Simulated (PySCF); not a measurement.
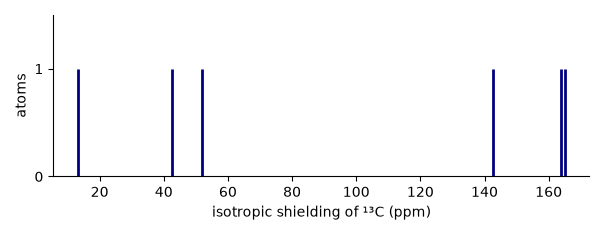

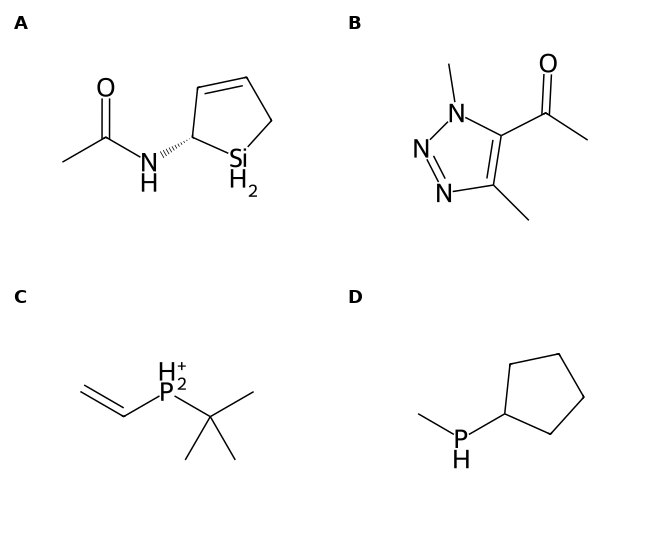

The sticks are computed shieldings of one of the molecules, for one fixed geometry (GFN2-xTB) with near-equal lines merged to their mean. Low shielding means a high chemical shift. Method: GIAO PBE0/pcSseg-1 NMR shielding, non-relativistic, gas phase (PySCF 2.14.0).

> Match the spectrum to a structure.

A, `CC(=O)N[C@@H]1C=CC[SiH2]1`. Its 6 C atoms give lines at 13.1, 42.5, 51.8, 142.8, 163.7, 165.1 ppm.

The geometry is semi-empirical. Around P, Si such bond lengths and angles can be off by a tenth of an ångström or more and by several degrees, and values that hang on the shape move with them.

Time and hardware: 4 timed runs behind this (PBE0/pcSseg-1 NMR shielding; inputs of 19 to 21 atoms) took 21 to 52 s of wall time each, on one thread of various Arm Neoverse and Intel Xeon processors. The hosts were shared with other jobs.
